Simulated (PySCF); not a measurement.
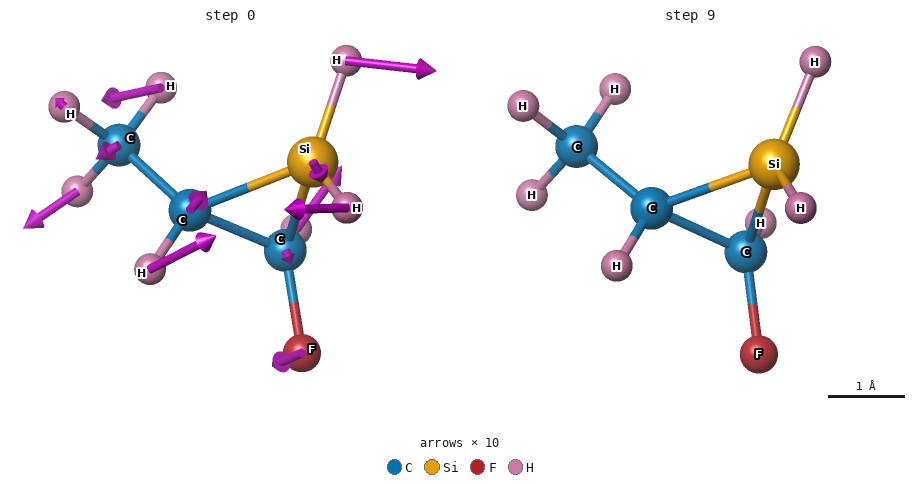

The structure of C₃H₇FSi before (left) and after (right) a relaxation, at one scale. The purple arrows give the displacements, magnified 10 times.

The picture is a ball-and-stick view, seen at a tilt.

The start comes from GFN2-xTB.

Level of theory: PBE0-D3(BJ)/def2-SVP geometry optimisation, gas phase in PySCF 2.14.0, density-fitted response routines. 

> What changed between the two?

After 9 geometry steps the energy has fallen by 1.94 kcal/mol. The largest force component goes from 0.98 to 0.0068 eV/Å. The largest move after the best rigid fit is that of an H atom, 0.13 Å. Largest moves by element: H 0.13 Å, F 0.07 Å, C 0.05 Å, Si 0.04 Å. Some distances before and after: H–Si 1.450 → 1.486 Å, C–Si 1.897 → 1.878 Å, C–F 1.376 → 1.364 Å, C–H 1.088 → 1.100 Å. Among the angles between lasting bonds that change: Si–C–H 116.6° → 108.9°, Si–C–H 123.6° → 117.3°, C–C–Si 123.7° → 127.9°.

The PBE0-D3(BJ)/def2-SVP geometry optimisation behind this (12 atoms in its input) took 37 s of wall time on one thread (processor not recorded).
